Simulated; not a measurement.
# TiGe2: one candidate structure, part 3 of 3

Where does TiGe2 go from the start given, marcasite type (Pnnm, No. 58)?

DFT PBE, scalar-relativistic, plane waves, PAW.

## (4) The relaxation

The input, input.yaml:

```yaml
crystal:
  lattice:
    - [-2.0765690391, 2.4464631252, 2.9144064464]
    - [2.0765690391, -2.4464631252, 2.9144064464]
    - [2.0765690391, 2.4464631252, -2.9144064464]
  atoms:
    - { symbol: Ti, position: [0.0, 0.0, 0.0] }
    - { symbol: Ge, position: [0.7178987184, 0.2178987184, 0.5] }
    - { symbol: Ge, position: [0.2821012816, 0.7821012816, 0.5] }
basis:
  ecutwfc: 420
kpoints:
  mp_grid: { grid: [14, 14, 14] }
hamiltonian:
  xc: pbe
scf:
  occupations: { method: gaussian, width: 0.1 }
output:
  forces: true
  stress: true
  eigenvalues: true
relax:
  adjacent_minimum: "off"
  f_tol: 0.01
  max_steps: 80
  cell: { stress_tol: 0.05 }
```

Command:

```sh
$ dft run input.yaml --threads 1 --pin off --max-ram 2560MiB --backend cpu --events-out ev --progress --plain --runs-dir out
```

Output:

```text
Warning: RAYON_NUM_THREADS=1 ignored (pool sized by the plan → 1); use --threads N
Engine: dft, x86_64-unknown-linux-gnu
Pseudopotentials: kind: paw
Pseudopotential: Ti, paw, valence charge 12, recommended cutoff 420 eV (normal), Ti.paw
Pseudopotential: Ge, paw, valence charge 14, recommended cutoff 420 eV (normal), Ge.paw
Functional definition: PBE
  parameter kappa = 0.804
  parameter beta = 0.06672455060314922
  exchange = pbe_x(kappa = kappa, mu = beta*pi^2/3)
  correlation = pbe_c(beta = beta)
Crystal: 3 atoms, lattice volume = 59.224 Å³
Basis set: ecut = 420 eV, 1171 PW (Γ), exchange–correlation on 60×60×60 points (8 copies of the dense FFT grid, shifted against one another)
Bands: 24, of which v1, the nominal top of the filled ones, is band 20 counted from 1 (19 counted from 0)
Symmetry: 8 space group operations
Space group: Immm (ITA 71), of the structure as read, at distance tolerance 3.9e-5 Å
k-points: 428 of 2744
Non-local potential: Ti, projectors of the file, l = 0: 3, l = 1: 2, l = 2: 3, l = 3: 1
Non-local potential: Ge, projectors of the file, l = 0: 2, l = 1: 2, l = 2: 3, l = 3: 1
PAW form: soft (Blöchl's): semilocal exchange-correlation on the pseudo side does not see the compensation charge
PAW one-centre angular grid: Ti, 590 points (default); XC on 64 Gauss nodes
PAW one-centre angular grid: Ge, 590 points (default); XC on 64 Gauss nodes
Initial density: superposition of atomic densities (neutral atoms: chi_scale 0, normalization atom), corrected by the library's trained network
Initial wavefunctions: pseudopotential atomic-orbital guess
Functional: x = pbe(κ = 0.804, μ = 0.2195149727645171), c = pbe(β = 0.06672455060314922)
SCF iter   1: F=—  HF=-11089.545962 eV  |F-HF|=—  |Δ(HF+E_count)|=         —  Δρ=3.10e-3  dr2=3.48e-3  ethr=1.77e-3  ⟨swp⟩=5.0  Hψ=39593  notcnv=0
preconditioner: auto → LDOS  [metal: Δε(μ)=0.006 eV  Ē_g=17.974 eV  σ=0.100 eV  W_gap=0.04  n_scr=14 (ndim 8)  ℏωp=27.3 eV  f_vac=0.018  D(μ)=2.20/eV (n_scr^D=16)  β→1.0]
SCF iter   2: F=—  HF=-11089.546725 eV  |F-HF|=—  |Δ(HF+E_count)|=   7.64e-4  Δρ=9.90e-4  dr2=4.42e-4  ethr=8.71e-6  ⟨swp⟩=2.0  Hψ=20763  notcnv=0
SCF iter   3: F=—  HF=-11089.546647 eV  |F-HF|=—  |Δ(HF+E_count)|=   7.79e-5  Δρ=4.25e-4  dr2=1.21e-4  ethr=1.10e-6  ⟨swp⟩=2.0  Hψ=18901  notcnv=0
SCF iter   4: F=—  HF=-11089.546626 eV  |F-HF|=—  |Δ(HF+E_count)|=   2.10e-5  Δρ=1.47e-4  dr2=1.21e-5  ethr=3.03e-7  ⟨swp⟩=2.0  Hψ=11418  notcnv=0
SCF iter   5: F=—  HF=-11089.546649 eV  |F-HF|=—  |Δ(HF+E_count)|=   2.30e-5  Δρ=3.09e-5  dr2=7.64e-7  ethr=3.03e-8  ⟨swp⟩=2.1  Hψ=12056  notcnv=0
SCF iter   6: F=-11089.546649 eV  HF=-11089.546649 eV  |F-HF|=7.93e-9  |Δ(HF+E_count)|=   1.09e-7  Δρ=5.22e-6  dr2=1.55e-8  ethr=2.50e-10  ⟨swp⟩=5.8  Hψ=43243  notcnv=0
SCF 1 converged in 6 iterations: F = -11089.546649 eV  dr2 = 1.55e-8
relax step   1: F+E_penalty+E_count = -11089.54664935 eV  Δ(F+E_penalty+E_count) = +0.000e0 eV  max|allowed force component| = 7.299e-2 eV/Å  Δτ_max = 0.0000 Å  P = -0.336 GPa  Ω = 59.224 Å³  (6 SCF iters, dr2 threshold 1.00e-7 eV, accepted)
Crystal: 3 atoms, lattice volume = 58.945 Å³
Basis set: ecut = 420 eV, 1167 PW (Γ), exchange–correlation on 60×60×60 points (8 copies of the dense FFT grid, shifted against one another)
Initial density: handed on by an earlier stage of this run
Initial wavefunctions: those handed on with the density
iter 1 solved again at ethr=1.05e-6 eV; its pass at ethr=3.10e-3 eV (dr2=4.18e-4 eV) is discarded
SCF iter   1: F=—  HF=-11089.548607 eV  |F-HF|=—  |Δ(HF+E_count)|=         —  Δρ=9.67e-4  dr2=3.19e-4  ethr=1.05e-6  ⟨swp⟩=2.4  Hψ=49936  notcnv=0
preconditioner: auto → LDOS  [metal: Δε(μ)=0.004 eV  Ē_g=17.971 eV  σ=0.100 eV  W_gap=0.02  n_scr=14 (ndim 8)  ℏωp=27.4 eV  f_vac=0.016  D(μ)=2.24/eV (n_scr^D=16)  β→1.0]
SCF iter   2: F=—  HF=-11089.548598 eV  |F-HF|=—  |Δ(HF+E_count)|=   8.58e-6  Δρ=3.14e-4  dr2=4.03e-5  ethr=7.99e-7  ⟨swp⟩=2.0  Hψ=18746  notcnv=0
SCF iter   3: F=—  HF=-11089.548612 eV  |F-HF|=—  |Δ(HF+E_count)|=   1.32e-5  Δρ=8.79e-5  dr2=3.87e-6  ethr=1.01e-7  ⟨swp⟩=2.0  Hψ=18878  notcnv=0
SCF iter   4: F=-11089.548611 eV  HF=-11089.548611 eV  |F-HF|=9.05e-8  |Δ(HF+E_count)|=   7.65e-7  Δρ=2.31e-5  dr2=2.00e-7  ethr=7.50e-10  ⟨swp⟩=2.8  Hψ=41744  notcnv=0
SCF 2 converged in 4 iterations: F = -11089.548611 eV  dr2 = 2.00e-7
relax step   2: F+E_penalty+E_count = -11089.54861080 eV  Δ(F+E_penalty+E_count) = -1.961e-3 eV  max|allowed force component| = 3.267e-2 eV/Å  Δτ_max = 0.0098 Å  P = +0.012 GPa  Ω = 58.945 Å³  energy of the carried Pulay correction = +4.331e-5 eV  (4 SCF iters, dr2 threshold 3.00e-7 eV, accepted)
Crystal: 3 atoms, lattice volume = 58.337 Å³
Basis set: ecut = 420 eV, 1159 PW (Γ), exchange–correlation on 60×60×60 points (8 copies of the dense FFT grid, shifted against one another)
iter 1 solved again at ethr=1.84e-5 eV; its pass at ethr=3.10e-3 eV (dr2=7.37e-3 eV) is discarded
SCF iter   1: F=—  HF=-11089.554577 eV  |F-HF|=—  |Δ(HF+E_count)|=         —  Δρ=4.55e-3  dr2=7.29e-3  ethr=1.84e-5  ⟨swp⟩=1.1  Hψ=51485  notcnv=0
preconditioner: auto → LDOS  [metal: Δε(μ)=0.006 eV  Ē_g=18.012 eV  σ=0.100 eV  W_gap=0.03  n_scr=16 (ndim 8)  ℏωp=27.5 eV  f_vac=0.012  D(μ)=2.39/eV (n_scr^D=16)  β→1.0]
SCF iter   2: F=—  HF=-11089.554415 eV  |F-HF|=—  |Δ(HF+E_count)|=   1.63e-4  Δρ=1.74e-3  dr2=1.55e-3  ethr=1.82e-5  ⟨swp⟩=2.1  Hψ=18801  notcnv=0
SCF iter   3: F=—  HF=-11089.553898 eV  |F-HF|=—  |Δ(HF+E_count)|=   5.17e-4  Δρ=4.30e-4  dr2=1.09e-4  ethr=3.88e-6  ⟨swp⟩=2.0  Hψ=18612  notcnv=0
SCF iter   4: F=—  HF=-11089.553887 eV  |F-HF|=—  |Δ(HF+E_count)|=   1.10e-5  Δρ=1.03e-4  dr2=4.61e-6  ethr=2.74e-7  ⟨swp⟩=3.0  Hψ=19756  notcnv=0
SCF iter   5: F=—  HF=-11089.553888 eV  |F-HF|=—  |Δ(HF+E_count)|=   1.06e-6  Δρ=2.87e-5  dr2=3.65e-7  ethr=1.15e-8  ⟨swp⟩=2.0  Hψ=18567  notcnv=0
SCF iter   6: F=-11089.553888 eV  HF=-11089.553888 eV  |F-HF|=1.74e-9  |Δ(HF+E_count)|=   1.79e-7  Δρ=6.09e-6  dr2=1.85e-8  ethr=7.50e-10  ⟨swp⟩=5.0  Hψ=39010  notcnv=0
SCF 3 converged in 6 iterations: F = -11089.553888 eV  dr2 = 1.85e-8
relax step   3: F+E_penalty+E_count = -11089.55388797 eV  Δ(F+E_penalty+E_count) = -5.277e-3 eV  max|allowed force component| = 1.242e-1 eV/Å  Δτ_max = 0.0430 Å  P = +0.625 GPa  Ω = 58.337 Å³  energy of the carried Pulay correction = +1.382e-4 eV  (6 SCF iters, dr2 threshold 3.00e-7 eV, accepted)
[... from here on, the SCF cycles and remarks between the steps are left out ...]
relax step   4: F+E_penalty+E_count = -11089.55851396 eV  Δ(F+E_penalty+E_count) = -4.626e-3 eV  max|allowed force component| = 1.922e-1 eV/Å  Δτ_max = 0.0309 Å  P = +0.732 GPa  Ω = 58.000 Å³  energy of the carried Pulay correction = +1.915e-4 eV  (6 SCF iters, dr2 threshold 3.00e-7 eV, accepted)
relax step   5: F+E_penalty+E_count = -11089.56416222 eV  Δ(F+E_penalty+E_count) = -5.648e-3 eV  max|allowed force component| = 2.398e-1 eV/Å  Δτ_max = 0.0398 Å  P = +0.534 GPa  Ω = 57.473 Å³  energy of the carried Pulay correction = +2.751e-4 eV  (7 SCF iters, dr2 threshold 3.00e-7 eV, accepted)
relax step   6: F+E_penalty+E_count = -11089.56249312 eV  Δ(F+E_penalty+E_count) = +1.669e-3 eV  max|allowed force component| = 2.779e-1 eV/Å  Δτ_max = 0.0355 Å  P = +1.070 GPa  Ω = 57.339 Å³  energy of the carried Pulay correction = +2.965e-4 eV  (6 SCF iters, dr2 threshold 3.00e-7 eV, rejected (line search))
relax step   7: F+E_penalty+E_count = -11089.56951290 eV  Δ(F+E_penalty+E_count) = -5.351e-3 eV  max|allowed force component| = 8.731e-3 eV/Å  Δτ_max = 0.0166 Å  P = +0.209 GPa  Ω = 57.783 Å³  energy of the carried Pulay correction = +2.257e-4 eV  (10 SCF iters, accepted)
relax step   8: F+E_penalty+E_count = -11089.56997984 eV  Δ(F+E_penalty+E_count) = -4.669e-4 eV  max|allowed force component| = 1.273e-2 eV/Å  Δτ_max = 0.0054 Å  P = -0.121 GPa  Ω = 58.170 Å³  energy of the carried Pulay correction = +1.646e-4 eV  (6 SCF iters, dr2 threshold 3.00e-7 eV, accepted)
relax step   9: F+E_penalty+E_count = -11089.57007277 eV  Δ(F+E_penalty+E_count) = -9.293e-5 eV  max|allowed force component| = 4.462e-4 eV/Å  Δτ_max = 0.0007 Å  P = -0.003 GPa  Ω = 58.071 Å³  energy of the carried Pulay correction = +1.801e-4 eV  (6 SCF iters, dr2 threshold 1.20e-7 eV, accepted)
relax step  10: F+E_penalty+E_count = -11089.57020240 eV  Δ(F+E_penalty+E_count) = -1.296e-4 eV  max|allowed force component| = 1.090e-3 eV/Å  Δτ_max = 0.0000 Å  P = +0.025 GPa  Ω = 58.071 Å³  stress off target by 5.12e-2 GPa  SCF on the basis re-selected at this cell (its energy is not comparable with the rows above)  (8 SCF iters)
relax step  11: F+E_penalty+E_count = -11089.57021177 eV  Δ(F+E_penalty+E_count) = -9.374e-6 eV  max|allowed force component| = 3.631e-5 eV/Å  Δτ_max = 0.0008 Å  P = +0.001 GPa  Ω = 58.072 Å³  energy of the carried Pulay correction = +2.064e-7 eV  (6 SCF iters, dr2 threshold 6.55e-9 eV, accepted)
iter 1 solved again at ethr=4.51e-8 eV; its pass at ethr=3.10e-3 eV (dr2=1.80e-5 eV) is discarded
SCF iter   1: F=—  HF=-11089.570247 eV  |F-HF|=—  |Δ(HF+E_count)|=         —  Δρ=1.19e-6  dr2=8.33e-10  ethr=4.51e-8  ⟨swp⟩=3.0  Hψ=63488  notcnv=0
eigensolver tolerance schedule: the retry pair's looser diagonalisation over-reported the residual by 21645.00 of it (diagonalisation noise at 0.46 of the residual, at the tolerance the schedule requests for it); recorded, not acted on — ethr = c·dr2/N_el stays at c = 1.0e-1
SCF iter   2: F=—  HF=-11089.570211 eV  |F-HF|=—  |Δ(HF+E_count)|=   3.54e-5  Δρ=6.89e-7  dr2=3.62e-10  ethr=2.08e-12  ⟨swp⟩=3.1  Hψ=23320  notcnv=0
SCF iter   3: F=—  HF=-11089.570211 eV  |F-HF|=—  |Δ(HF+E_count)|=  9.82e-11  Δρ=3.89e-7  dr2=1.56e-10  ethr=1.00e-12  ⟨swp⟩=1.0  Hψ=10281  notcnv=0
iter 4 did not close the SCF: its close was put off for the readings that it lacked (scf_convergence_deferred on its scf_iter line)
SCF iter   4: F=-11089.570211 eV  HF=-11089.570211 eV  |F-HF|=1.82e-12  |Δ(HF+E_count)|=  6.18e-11  Δρ=1.12e-7  dr2=7.44e-12  ethr=1.00e-12  ⟨swp⟩=2.0  Hψ=12026  notcnv=0
iter 5 did not close the SCF: its close was put off for the readings that it lacked (scf_convergence_deferred on its scf_iter line)
SCF iter   5: F=-11089.570211 eV  HF=-11089.570211 eV  |F-HF|=3.64e-12  |Δ(HF+E_count)|=  3.64e-12  Δρ=4.77e-8  dr2=8.22e-13  ethr=1.00e-12  ⟨swp⟩=1.0  Hψ=10272  notcnv=0
iter 6 did not close the SCF: its close was put off for the readings that it lacked (scf_convergence_deferred on its scf_iter line)
SCF iter   6: F=-11089.570211 eV  HF=-11089.570211 eV  |F-HF|=3.64e-12  |Δ(HF+E_count)|=  3.64e-12  Δρ=2.30e-8  dr2=2.68e-13  ethr=1.00e-12  ⟨swp⟩=1.0  Hψ=10272  notcnv=0
iter 7 did not close the SCF: its close was put off for the readings that it lacked (scf_convergence_deferred on its scf_iter line)
SCF iter   7: F=-11089.570211 eV  HF=-11089.570211 eV  |F-HF|=5.46e-12  |Δ(HF+E_count)|=  1.82e-12  Δρ=5.73e-9  dr2=1.47e-14  ethr=1.00e-12  ⟨swp⟩=1.0  Hψ=10272  notcnv=0
SCF iter   8: F=-11089.570211 eV  HF=-11089.570211 eV  |F-HF|=3.64e-12  |Δ(HF+E_count)|=  1.82e-12  Δρ=8.73e-10  dr2=3.32e-16  ethr=1.00e-12  ⟨swp⟩=2.2  Hψ=30564  notcnv=0
SCF 12 converged in 8 iterations: F = -11089.570211 eV  dr2 = 3.32e-16
relax step  12: F+E_penalty+E_count = -11089.57021111 eV  Δ(F+E_penalty+E_count) = +6.595e-7 eV  max|allowed force component| = 3.651e-5 eV/Å  Δτ_max = 0.0000 Å  P = +0.001 GPa  Ω = 58.072 Å³  stress off target by 5.47e-3 GPa  SCF on the basis re-selected at this cell (its energy is not comparable with the rows above)  (8 SCF iters)
basis re-selected at this cell: Δ(F+E_penalty+E_count) = +6.595e-7 eV, ΔP = +0.000 GPa vs the last step (what re-selecting the basis moved, of the pressure what is left beyond the Pulay correction that the steps carried, after the strain that the cell walked since its last selection, with what the two solves' SCF thresholds leave and, on support functions, any second-order correction that the steps lacked; it is no measure of the basis error at this ecutwfc). This SCF's stress stands 5.47e-3 GPa from its target on what of the cell is left free (relax.cell.stress_tol is 5.00e-2 GPa) and its largest allowed force component is 3.65e-5 eV/Å (relax.f_tol is 1.00e-2 eV/Å): within both
SCF converged after 8 iterations
Free energy (F): -11089.570211 eV
Harris-Foulkes:  -11089.570211 eV  (|F-HF|=3.64e-12)
Internal energy: -11089.558918 eV  (E = F + TS)
E sigma→0 (E₀):  -11089.564564 eV
Entropy (-TS):   -0.011293 eV (-3.764 meV/atom)
Fermi energy:    10.739039 eV
--- Per-component energies (eV) ---
  E_band       = -418.859519
  E_kinetic    = 494.511732
  E_local      = -5419.011196  (includes V_loc(G=0)·N_el)
  E_nonlocal   = 843.729327
  E_hartree    = 2353.011075
  E_xc         = -248.680800
  E_vxc        = -251.228055  (∫ρ·V_xc dr)
  E_paw        = -5085.293096  (= ΣΔE_a)
  E_vpaw       = -792.884164  (= ΣTr[D̂ρ^β])
  E_aug_tail   = 0.000686  (compensation charges beyond the density's cutoff)
  E_ewald      = -4027.826647
  E_smearing   = -0.011293  (= −TS)
  E_closure    = -0.000000  (closes the sum)
  Σ components = -11089.570211   (vs F -11089.570211, Δ=0.00e0)
--- Forces (eV/Å), atoms counted from 1 ---
  atom   1  Ti    -0.00000000     0.00000000    -0.00000000
  atom   2  Ge    -0.00000000     0.00000000    -0.00003651
  atom   3  Ge     0.00000000    -0.00000000     0.00003651
  max |Σ_I F_I| component: 7.89e-31 eV/Å
--- Stress (GPa, compression-positive) ---
       -0.000932       0.000000       0.000000
        0.000000      -0.000127      -0.000000
        0.000000      -0.000000       0.005468
  P = ⅓ Tr σ = 0.0015 GPa (0.015 kbar)
--- Band table (eV; the first three rows and the last of 428) ---
  k-point 0: bands = ["-46.4024", "-22.7556", "-22.7269", "-22.5652", "-13.5890", "-13.5061", "-13.4884", "-13.4853", "-13.4632", "-13.4571", "-13.4133", "-13.4051", "-13.4042", "-13.3308", "-0.7043", "6.3776", "7.5352", "7.6134", "9.4352", "11.0573", "11.3849", "12.2350", "13.3718", "13.7442"]
  k-point 1: bands = ["-46.4023", "-22.7556", "-22.7285", "-22.5652", "-13.5884", "-13.5064", "-13.4893", "-13.4831", "-13.4627", "-13.4570", "-13.4161", "-13.4046", "-13.4036", "-13.3310", "-0.6290", "6.0619", "7.5407", "7.9129", "9.5335", "10.9965", "11.2706", "11.8306", "13.5710", "13.7845"]
  k-point 2: bands = ["-46.4020", "-22.7558", "-22.7331", "-22.5653", "-13.5867", "-13.5069", "-13.4908", "-13.4783", "-13.4615", "-13.4566", "-13.4219", "-13.4040", "-13.4027", "-13.3315", "-0.4064", "5.5239", "7.5542", "8.3112", "9.9181", "10.4658", "11.0568", "11.3793", "13.2545", "13.9225"]
  k-point 427: bands = ["-46.4018", "-22.7600", "-22.7287", "-22.5745", "-13.5714", "-13.4948", "-13.4839", "-13.4812", "-13.4725", "-13.4504", "-13.4235", "-13.4126", "-13.4088", "-13.3484", "2.1156", "2.4451", "6.1768", "6.7850", "10.2877", "10.8387", "11.0487", "11.4284", "11.7652", "12.8130"]
--- Relaxed structure (10 steps of the walk, 9 accepted, 2 SCFs on fresh bases) ---
  F+E_penalty+E_count = -11089.57021111 eV   max|allowed force component| = 3.651e-5 eV/Å   (the final SCF, on the basis selected at the relaxed cell)
  cell:  # Å, volume = 58.0723 Å³
    - [-1.8643606613343684, 2.5373458120460235, 3.0690195666669435]
    - [1.8643606613343684, -2.5373458120460235, 3.0690195666669435]
    - [1.8643606613343684, 2.5373458120460235, -3.0690195666669435]
  atoms:
    - { symbol: Ti, position: [-1.984078642748008e-19, -1.984078642748008e-19, 0.0] }
    - { symbol: Ge, position: [0.7004602375310449, 0.20046023753104494, 0.5] }
    - { symbol: Ge, position: [0.29953976246895514, 0.7995397624689551, 0.49999999999999994] }
```

It took 9.4 min on 1 thread of Intel Xeon Platinum 8259CL at 2.50GHz (Skylake/Cascade Lake), shared host; peak memory 0.81 GiB.

Step by step:

```csv
step,E - E(step 1) (eV/cell),largest force component (eV/Å),pressure (GPa),volume (Å³)
1,0.0000,0.0730,-0.34,59.22
2,-0.0020,0.0327,0.01,58.94
3,-0.0072,0.1242,0.63,58.34
4,-0.0119,0.1922,0.73,58.00
5,-0.0175,0.2399,0.53,57.47
6,-0.0158,0.2779,1.07,57.34
7,-0.0229,0.0087,0.21,57.78
8,-0.0233,0.0127,-0.12,58.17
9,-0.0234,0.0004,0.00,58.07
10,-0.0236,0.0011,0.03,58.07
11,-0.0236,0.0000,0.00,58.07
12,-0.0236,0.0000,0.00,58.07
```

Step 1 is the start. Steps 10, 12 each repeat the geometry before them on a plane-wave basis chosen anew, so the energy can jump there without any move. Step 6 was tried and not accepted.

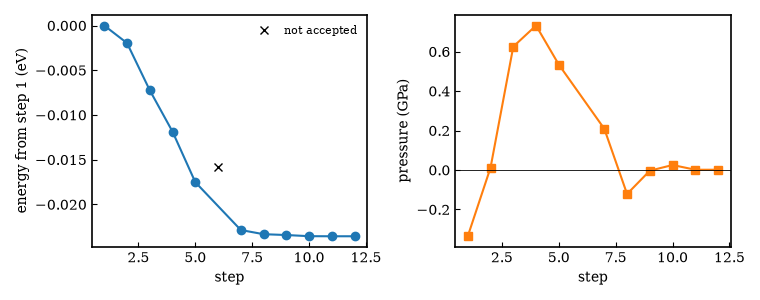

Energy and pressure along the relaxation.

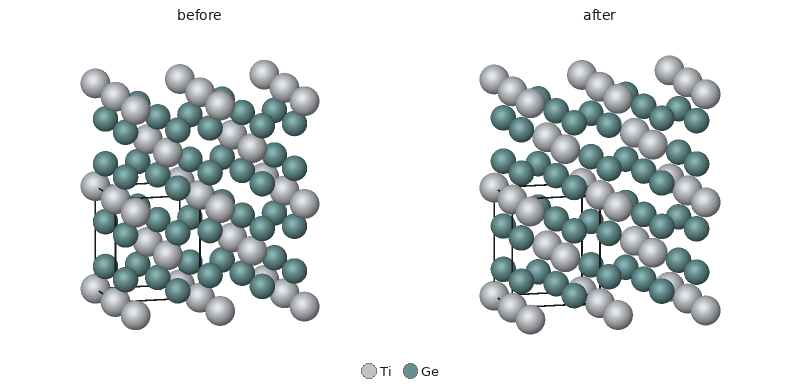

Before and after, at one scale.

Lengths and angles in the start's conventional setting:

|  | before | after | change |
| --- | --- | --- | --- |
| a (Å) | 4.153 | 3.729 | -10.2 % |
| b (Å) | 4.893 | 5.075 | +3.7 % |
| c (Å) | 5.829 | 6.138 | +5.3 % |
| volume (Å³/atom) | 19.74 | 19.36 | -1.9 % |
| shortest distance (Å) | 2.540 | 2.461 | -3.1 % |
| space group (0.01 Å) | Immm | Immm | same |

The run keeps the 8 symmetry operations of the start, so it could not have lowered the symmetry.

## (5) Variant: mp_grid.grid [7, 7, 7], mp_grid.shift [0.5, 0.5, 0.5]

The input, input.yaml:

```yaml
crystal:
  lattice:
    - [-1.8643606613, 2.537345812, 3.0690195667]
    - [1.8643606613, -2.537345812, 3.0690195667]
    - [1.8643606613, 2.537345812, -3.0690195667]
  atoms:
    - { symbol: Ti, position: [0.0, 0.0, 0.0] }
    - { symbol: Ge, position: [0.7004602375, 0.2004602375, 0.5] }
    - { symbol: Ge, position: [0.2995397625, 0.7995397625, 0.5] }
basis:
  ecutwfc: 420
kpoints:
  mp_grid: { grid: [7, 7, 7], shift: [0.5, 0.5, 0.5] }
hamiltonian:
  xc: pbe
scf:
  occupations: { method: gaussian, width: 0.1 }
output:
  forces: true
  eigenvalues: true
  stress: true
```

Command:

```sh
$ dft run input.yaml --threads 1 --pin off --max-ram 2560MiB --backend cpu --events-out ev --progress --plain --runs-dir out
```

Output, cut to the lines that bear on the results:

```text
Warning: RAYON_NUM_THREADS=1 ignored (pool sized by the plan → 1); use --threads N
[...]
[... 4 set-up lines as earlier in the session ...]
[...]
Crystal: 3 atoms, lattice volume = 58.072 Å³
[...]
Fermi energy:    10.739339 eV
[...]
--- Forces (eV/Å), atoms counted from 1 ---
  atom   1  Ti     0.00000000    -0.00000000     0.00000000
  atom   2  Ge    -0.00000000     0.00000000     0.03879473
  atom   3  Ge     0.00000000    -0.00000000    -0.03879473
[...]
--- Stress (GPa, compression-positive) ---
       -0.114524       0.000000       0.000000
        0.000000       0.051450      -0.000000
        0.000000      -0.000000       0.087312
  P = ⅓ Tr σ = 0.0081 GPa (0.081 kbar)
--- Band table (eV; the first three rows and the last of 64) ---
[... band rows left out ...]
[...]
```

Run time: 8.4 s. Hardware: 1 thread of Intel Xeon Platinum 8259CL at 2.50GHz (Skylake/Cascade Lake), shared host; peak memory 0.42 GiB.

```csv
run,ending,energy change,pressure (GPa),gap (eV),force (eV/Å),cycles,time
step 4,converged,0,0.0,0.00,0.00,-,9.4 min
variant,converged,-1.6 meV/atom,0.0,0.00,0.04,7,8.4 s
```

Changing the k-point mesh moves the energy by -1.6 meV/atom, and the largest force goes from 0.00 to 0.04 eV/Å. The energy is not variational in the mesh, so the sign tells nothing.

## (6) Results

What follows sums up all 3 parts. Changes of volume or cell count from the first structure of part 1.

Formation energies count from the elements, computed with the same settings in runs not shown here.

```
                          quantity                                                                      value
               cell (conventional)  a = 3.729 Å, b = 5.075 Å, c = 6.138 Å, α = 90.00°, β = 90.00°, γ = 90.00°
                       space group                                                              Immm (No. 71)
                            volume                                                              19.36 Å³/atom
                   gap on the mesh                                                               none (metal)
formation energy from the elements                                                             +0.021 eV/atom
```

The structure ended in another space group than at the start: Pnnm to Immm. The formation energy of +0.02 eV/atom is positive, so the elements lie lower than this structure; another structure of the compound can lie lower.
